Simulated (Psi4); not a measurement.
## CHFGaN: geometry relaxation (part 1 of 3)

- system: CHFGaN, SMILES N#[C][GaH][F]
- method: PBE0/def2-TZVPD, RKS (Psi4 1.11)

The geometry comes from this level: PBE0-D4/def2-TZVP.

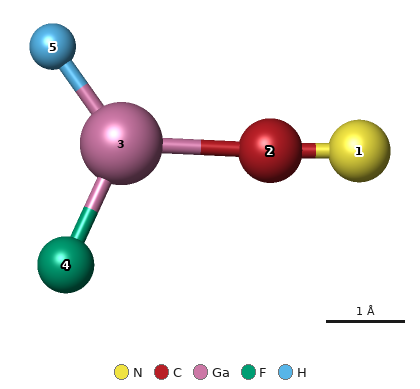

Figure 1. The starting structure (ball-and-stick view, seen on its broad side; atoms are numbered from 1 in the order of the input). Sticks mark near contacts.

Input (job.py)
```python
import psi4

psi4.set_memory('1600 MB')
psi4.set_num_threads(1)
psi4.core.set_output_file('chfgan.out', False)

with open('chfgan.xyz') as f:
    atoms = ''.join(f.readlines()[2:])
molecule = psi4.geometry('0 1\n' + atoms + 'symmetry c1')

psi4.set_options({
    'basis': 'def2-TZVPD',
})

e = psi4.optimize('PBE0')
print('E =', round(e, 9))
print(molecule.to_string(dtype='xyz', units='Angstrom'))
```

File chfgan.xyz
```
5
CHFGaN
N      1.214000    -1.657200     1.266000
C      0.641000    -0.864700     0.656300
Ga    -0.259700     0.519000    -0.345500
F     -1.724700    -0.053500    -1.092600
H      0.179200     1.982700    -0.525600
```

Run on 1 thread of AMD EPYC (Zen 3), 176 GiB of memory available, shared host.

Run as:
```bash
python job.py
```

What the program printed
```
gradient() will perform analytic gradient computation.

   => Loading Basis Set <=

    Name: DEF2-TZVPD
    Role: ORBITAL
    Keyword: BASIS

         ---------------------------------------------------------
                                   SCF
                              RKS Reference
                        1 Threads,   1525 MiB Core
         ---------------------------------------------------------

  ==> Geometry <==

    Molecular point group: c1
    Full point group: C1

    Geometry (in Angstrom), charge = 0, multiplicity = 1:

       Center              X                  Y                   Z               Mass
    ------------   -----------------  -----------------  -----------------  -----------------
         N            1.438424337074    -1.684797180658     1.435640955093    14.003074004430
         C            0.865424337074    -0.892297180658     0.825940955093    12.000000000000
         GA          -0.035275662926     0.491402819342    -0.175859044907    68.925573500000
         F           -1.500275662926    -0.081097180658    -0.922959044907    18.998403162730
         H            0.403624337074     1.955102819342    -0.355959044907     1.007825032230

  Running in c1 symmetry.

  Rotational constants: A =      0.48922  B =      0.09805  C =      0.08168 [cm^-1]
  Rotational constants: A =  14666.34665  B =   2939.46607  C =   2448.69288 [MHz]
  Nuclear repulsion =  224.030503645129642

  Charge       = 0
  Multiplicity = 1
  Electrons    = 54
  Nalpha       = 27
  Nbeta        = 27

  ==> Algorithm <==

  SCF Algorithm Type is DF.
  DIIS enabled.
  MOM disabled.
  Fractional occupation disabled.
  Guess Type is SAD.
  Energy threshold   = 1.00e-08
  Density threshold  = 1.00e-08
  Integral threshold = 1.00e-12

  ==> Primary Basis <==

  Basis Set: DEF2-TZVPD
    Blend: DEF2-TZVPD
    Number of shells: 63
    Number of basis functions: 177
    Number of Cartesian functions: 203
    Spherical Harmonics?: true
    Max angular momentum: 3

  ==> DFT Potential <==

   => LibXC <=

    Version 7.1.2

   => Composite Functional: PBE0 <=

    PBE0 Hyb-GGA Exchange-Correlation Functional

    Deriv               =              1
    GGA                 =           TRUE
    Meta                =          FALSE

    Exchange Hybrid     =           TRUE
    MP2 Hybrid          =          FALSE

   => Exchange Functionals <=

    0.7500   Perdew, Burke & Ernzerhof

   => Exact (HF) Exchange <=

    0.2500               HF

   => Correlation Functionals <=

    1.0000   Perdew, Burke & Ernzerhof

   => LibXC Density Thresholds  <==

    XC_HYB_GGA_XC_PBEH:  1.00E-15

   => Molecular Quadrature <=

    Radial Scheme          =       TREUTLER
    Pruning Scheme         =           NONE
    Nuclear Scheme         =       TREUTLER

    Blocking Scheme        =         OCTREE
    BS radius alpha        =              1
    Pruning alpha          =              1
    Radial Points          =             75
    Spherical Points       =            302
    Total Points           =         110020
    Total Blocks           =            878
    Max Points             =            255
    Max Functions          =            171
    Weights Tolerance      =       1.00E-15

   => Loading Basis Set <=

    Name: (DEF2-TZVPD AUX)
    Role: JKFIT
    Keyword: DF_BASIS_SCF

  ==> Integral Setup <==

  DFHelper Memory: AOs need 0.125 GiB; user supplied 0.689 GiB.
  SCF_SUBTYPE=INCORE selected. In-core MEM_DF algorithm will be used.
  Using in-core AOs.

  ==> MemDFJK: Density-Fitted J/K Matrices <==

    J tasked:                   Yes
    K tasked:                   Yes
    wK tasked:                   No
    Memory [MiB]:               705
    Algorithm:                 Core
    Schwarz Cutoff:           1E-12
    Mask sparsity (%):       3.7665
    Fitting Condition:        1E-10

   => Auxiliary Basis Set <=

  Basis Set: (DEF2-TZVPD AUX)
    Blend: DEF2-UNIVERSAL-JKFIT
    Number of shells: 141
    Number of basis functions: 513
    Number of Cartesian functions: 666
    Spherical Harmonics?: true
    Max angular momentum: 5

  Cached 100.0% of DFT collocation blocks in 0.429 [GiB].

  Minimum eigenvalue in the overlap matrix is 9.2764771986E-05.
  Reciprocal condition number of the overlap matrix is 1.1984021901E-05.
    Using symmetric orthogonalization.

  ==> Pre-Iterations <==

  SCF Guess: Superposition of Atomic Densities via on-the-fly atomic UHF (no occupation information).

   -------------------------
    Irrep   Nso     Nmo
   -------------------------
     A        177     177
   -------------------------
    Total     177     177
   -------------------------

  ==> Iterations <==

                           Total Energy        Delta E     RMS |[F,P]|

   @DF-RKS iter SAD: -2113.97298675046386   -2.11397e+03   0.00000e+00
   @DF-RKS iter   1: -2115.87127217493935   -1.89829e+00   1.85359e-02 ADIIS/DIIS
   @DF-RKS iter   2: -2072.55274723685307    4.33185e+01   6.49439e-02 ADIIS/DIIS
   @DF-RKS iter   3: -2117.16147708152175   -4.46087e+01   1.05954e-02 ADIIS/DIIS
   @DF-RKS iter   4: -2117.47338883512612   -3.11912e-01   4.89157e-03 ADIIS/DIIS
   @DF-RKS iter   5: -2117.78913551170444   -3.15747e-01   9.26780e-04 ADIIS/DIIS
   @DF-RKS iter   6: -2117.79884585846594   -9.71035e-03   2.62117e-04 ADIIS/DIIS
   @DF-RKS iter   7: -2117.79972861568831   -8.82757e-04   1.08235e-04 ADIIS/DIIS
   @DF-RKS iter   8: -2117.79985419610466   -1.25580e-04   3.80807e-05 DIIS
   @DF-RKS iter   9: -2117.79986833710427   -1.41410e-05   5.13263e-06 DIIS
   @DF-RKS iter  10: -2117.79986857079030   -2.33686e-07   7.43801e-07 DIIS
   @DF-RKS iter  11: -2117.79986858031543   -9.52514e-09   8.58057e-08 DIIS
   @DF-RKS iter  12: -2117.79986858043776   -1.22327e-10   2.49105e-08 DIIS
   @DF-RKS iter  13: -2117.79986858044822   -1.04592e-11   4.27529e-09 DIIS
  Energy and wave function converged.

  ==> Post-Iterations <==

   Electrons on quadrature grid:
      Ntotal   =   53.9999639444 ; deviation = -3.606e-05

    Orbital Energies [Eh]
    ---------------------

    Doubly Occupied:

       1A   -372.966489     2A    -46.110588     3A    -40.826442
       4A    -40.821551     5A    -40.821064     6A    -24.748693
       7A    -14.407035     8A    -10.264200     9A     -5.625717
      10A     -3.900290    11A     -3.889180    12A     -3.887555
      13A     -1.188902    14A     -0.949067    15A     -0.925303
      16A     -0.922699    17A     -0.920540    18A     -0.916780
      19A     -0.910983    20A     -0.568888    21A     -0.474255
      22A     -0.437299    23A     -0.430185    24A     -0.408818
      25A     -0.380933    26A     -0.378405    27A     -0.373219

    Virtual:

      28A     -0.095192    29A     -0.034211    30A     -0.016769
      31A      0.012837    32A      0.031091    33A      0.036633
      34A      0.066377    35A      0.079497    36A      0.081022
      37A      0.091174    38A      0.092413    39A      0.109391
      40A      0.132205    41A      0.134335    42A      0.144309
      43A      0.169272    44A      0.184150    45A      0.203939
      46A      0.204036    47A      0.214364    48A      0.218912
      49A      0.233210    50A      0.242528    51A      0.269552
      52A      0.271844    53A      0.276948    54A      0.308008
      55A      0.318175    56A      0.321135    57A      0.340024
      58A      0.349349    59A      0.357652    60A      0.387546
      61A      0.429497    62A      0.437640    63A      0.461717
      64A      0.489858    65A      0.492333    66A      0.510401
      67A      0.518412    68A      0.522002    69A      0.526713
      70A      0.557703    71A      0.592990    72A      0.612633
      73A      0.615687    74A      0.653919    75A      0.685525
      76A      0.698286    77A      0.717963    78A      0.721383
      79A      0.730509    80A      0.779982    81A      0.790787
      82A      0.822875    83A      0.834749    84A      0.861590
      85A      0.868981    86A      0.895181    87A      0.898853
      88A      0.929873    89A      0.997198    90A      0.999466
      91A      1.030472    92A      1.046471    93A      1.053981
      94A      1.128264    95A      1.161447    96A      1.210624
      97A      1.216904    98A      1.227808    99A      1.259076
     100A      1.356143   101A      1.358131   102A      1.421803
     103A      1.425791   104A      1.476518   105A      1.593321
     106A      1.638160   107A      1.661285   108A      1.697617
     109A      1.819626   110A      1.828017   111A      1.857372
     112A      2.020719   113A      2.049525   114A      2.156910
     115A      2.266089   116A      2.273417   117A      2.341325
     118A      2.365926   119A      2.381705   120A      2.385534
     121A      2.416740   122A      2.469542   123A      2.551228
     124A      2.576084   125A      2.590564   126A      2.592667
     127A      2.641841   128A      2.654937   129A      2.688143
     130A      2.798440   131A      2.855291   132A      2.895232
     133A      2.954502   134A      3.102682   135A      3.112036
     136A      3.112978   137A      3.151061   138A      3.373005
     139A      3.390691   140A      3.413069   141A      3.427945
     142A      3.451591   143A      3.597128   144A      3.622216
     145A      3.789872   146A      3.836011   147A      3.962455
     148A      3.962976   149A      4.206349   150A      4.237624
     151A      4.518136   152A      4.521180   153A      4.529760
     154A      4.725974   155A      4.728555   156A      5.041743
     157A      5.068842   158A      5.493972   159A      5.500535
     160A      5.542184   161A      5.830884   162A      5.954367
     163A      6.903417   164A      6.904662   165A      6.911425
     166A      6.931904   167A      6.989753   168A      7.023639
     169A      7.072937   170A      8.502444   171A      8.522692
     172A      8.581969   173A      8.654258   174A      8.945895
     175A     23.067029   176A     32.411009   177A     57.192170

    Final Occupation by Irrep:
              A
    DOCC [    27 ]
    NA   [    27 ]
    NB   [    27 ]

  @DF-RKS Final Energy: -2117.79986858044822

   => Energetics <=

    Nuclear Repulsion Energy =            224.0305036451296417
    One-Electron Energy =               -3394.8486438265545075
    Two-Electron Energy =                1126.8707251022942728
    DFT Exchange-Correlation Energy =     -73.8524535013175409
    Empirical Dispersion Energy =           0.0000000000000000
    VV10 Nonlocal Energy =                  0.0000000000000000
    Total Energy =                      -2117.7998685804482193

Computation Completed

Properties will be evaluated at   0.000000,   0.000000,   0.000000 [a0]

Properties computed using the SCF density matrix

 Multipole Moments:

 ------------------------------------------------------------------------------------
     Multipole            Electronic (a.u.)      Nuclear  (a.u.)        Total (a.u.)
 ------------------------------------------------------------------------------------

 L = 1.  Multiply by 2.5417464519 to convert [e a0] to [Debye]
 Dipole X            :         -1.9465059            2.0203330            0.0738272
 Dipole Y            :          2.5596091           -1.3013557            1.2582534
 Dipole Z            :         -2.0300453            1.6835789           -0.3464664
 Magnitude           :                                                    1.3071691

 ------------------------------------------------------------------------------------

	total time  =         16 seconds =       0.27 minutes

         ------------------------------------------------------------
                                   SCF GRAD
         ------------------------------------------------------------

  ==> Geometry <==

    Molecular point group: c1
    Full point group: C1

    Geometry (in Angstrom), charge = 0, multiplicity = 1:

       Center              X                  Y                   Z               Mass
    ------------   -----------------  -----------------  -----------------  -----------------
         N            1.438424337074    -1.684797180658     1.435640955093    14.003074004430
         C            0.865424337074    -0.892297180658     0.825940955093    12.000000000000
         GA          -0.035275662926     0.491402819342    -0.175859044907    68.925573500000
         F           -1.500275662926    -0.081097180658    -0.922959044907    18.998403162730
         H            0.403624337074     1.955102819342    -0.355959044907     1.007825032230

  Nuclear repulsion =  224.030503645129642

  ==> Basis Set <==

  Basis Set: DEF2-TZVPD
    Blend: DEF2-TZVPD
    Number of shells: 63
    Number of basis functions: 177
    Number of Cartesian functions: 203
    Spherical Harmonics?: true
    Max angular momentum: 3

  ==> DFJKGrad: Density-Fitted SCF Gradients <==

    Gradient:                    1
    J tasked:                  Yes
    K tasked:                  Yes
    wK tasked:                  No
    Integrals threads:           1
    Memory [MiB]:             1144
    Schwarz Cutoff:          1E-12
    Fitting Condition:       1E-10

   => Auxiliary Basis Set <=

  Basis Set: (DEF2-TZVPD AUX)
    Blend: DEF2-UNIVERSAL-JKFIT
    Number of shells: 141
    Number of basis functions: 513
    Number of Cartesian functions: 666
    Spherical Harmonics?: true
    Max angular momentum: 5

  ==> DFT Potential <==

   => LibXC <=

    Version 7.1.2

   => Composite Functional: PBE0 <=

    PBE0 Hyb-GGA Exchange-Correlation Functional

    Deriv               =              1
    GGA                 =           TRUE
    Meta                =          FALSE

    Exchange Hybrid     =           TRUE
    MP2 Hybrid          =          FALSE

   => Exchange Functionals <=

    0.7500   Perdew, Burke & Ernzerhof

   => Exact (HF) Exchange <=

    0.2500               HF

   => Correlation Functionals <=

    1.0000   Perdew, Burke & Ernzerhof

   => LibXC Density Thresholds  <==

    XC_HYB_GGA_XC_PBEH:  1.00E-15

   => Molecular Quadrature <=

    Radial Scheme          =       TREUTLER
    Pruning Scheme         =           NONE
    Nuclear Scheme         =       TREUTLER

    Blocking Scheme        =         OCTREE
    BS radius alpha        =              1
    Pruning alpha          =              1
    Radial Points          =             75
    Spherical Points       =            302
    Total Points           =         110020
    Total Blocks           =            878
    Max Points             =            255
    Max Functions          =            171
    Weights Tolerance      =       1.00E-15

  -Total Gradient:
     Atom            X                  Y                   Z
    ------   -----------------  -----------------  -----------------
       1       -0.000096960383     0.000072052366    -0.000085959989
       2        0.000165907822     0.000023285312     0.000100612649
       3       -0.000338247699    -0.000180687186    -0.000157093652
       4        0.000099957687     0.000215688105    -0.000004750072
       5       -0.000055838549    -0.000155029766     0.000012593720

	total time  =          7 seconds =       0.12 minutes

    			-----------------------------------------

    			 OPTKING 3.0: for geometry optimizations

    			        with contributions from

    			-----------------------------------------

	                            ===> Fragment 1 <==

	 Z (Atomic Numbers)          Masses                          Geom
	       7.000000            14.003074          2.71822805 -3.18380525  2.71296822
	       6.000000            12.000000          1.63541498 -1.68619729  1.56080220
	      31.000000            68.925573         -0.06666134  0.92861675 -0.33232543
	       9.000000            18.998403         -2.83511012 -0.15325146 -1.74413982
	       1.000000             1.007825          0.76273945  3.69460888 -0.67266511

	 - Coordinate -           - BOHR/RAD -       - ANG/DEG -
	 R(1,2)           =         2.177797           1.152441
	 R(2,3)           =         3.649418           1.931189
	 R(3,4)           =         3.290588           1.741304
	 R(3,5)           =         2.907654           1.538664
	 L(1,2,3)         =         3.098155         177.511188
	 l(1,2,3)         =         3.141593         180.000000
	 B(2,3,4)         =         1.959931         112.295801
	 B(2,3,5)         =         2.225942         127.537056
	 B(4,3,5)         =         2.097312         120.167143

	        --- Internal Coordinate Step in ANG or DEG, aJ/ANG or AJ/DEG ---
	-------------------------------------------------------------------------------
	           Coordinate      Previous         Force          Change          New
	           ----------      --------        ------          ------        ------
	               R(1,2)       1.15244        0.00091        0.00004       1.15248
	               R(2,3)       1.93119       -0.00029       -0.00010       1.93109
	               R(3,4)       1.74130        0.00169        0.00035       1.74165
	               R(3,5)       1.53866        0.00123        0.00052       1.53918
	             L(1,2,3)     177.51119       -0.00000       -0.00115     177.51004
	             l(1,2,3)     180.00000       -0.00000       -0.00072     179.99928
	             B(2,3,4)     112.29580       -0.00003       -0.10985     112.18595
	             B(2,3,5)     127.53706        0.00002        0.07765     127.61470
	             B(4,3,5)     120.16714        0.00001        0.03221     120.19935
	-------------------------------------------------------------------------------

	                                 ==> Convergence Check <==

	Measures of convergence in internal coordinates in au.

	Criteria marked as inactive (o), active & met (*), and active & unmet ( ).
```

Time and hardware: the Psi4 run behind this (5 atoms in its input) took 45 s (wall time) on one thread of AMD EPYC 7R43 (Zen 3). The machine was shared with other jobs, which can slow a run.
